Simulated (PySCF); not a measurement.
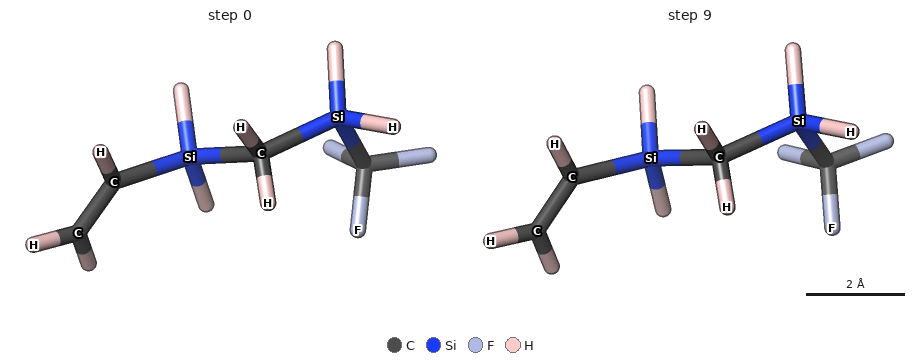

The structure of C$_{4}$H$_{9}$F$_{3}$Si$_{2}$ before (left) and after (right) a relaxation, at one scale.

A stick model, seen from a free direction.

The start comes from GFN2-xTB. Its atoms were then displaced at random by about 0.01 Å.

All numbers below come from PBE0-D3(BJ)/def2-SVP geometry optimisation, gas phase in PySCF. 

> Summarise the run.

Over 9 geometry steps the energy falls by 0.187 eV. The atom that moves furthest after the best rigid fit is an F atom (0.31 Å). Largest moves by element: F 0.31 Å, H 0.24 Å, C 0.10 Å, Si 0.08 Å. Some distances before and after: C–Si 1.953 → 1.893 Å, C–H 1.046 → 1.096 Å, H–Si 1.457 → 1.492 Å, C–F 1.368 → 1.340 Å. Bond angles that change, for instance: C–Si–H 115.6° → 112.2°, C–Si–C 106.1° → 109.2°, H–C–H 103.2° → 106.3°.

Cost: the PBE0-D3(BJ)/def2-SVP geometry optimisation behind this (18 atoms in its input) took 5.7 min of wall time on one thread of Intel Xeon at 2.5 GHz, with a peak memory of 0.78 GiB. The host was shared, so the time is rough.
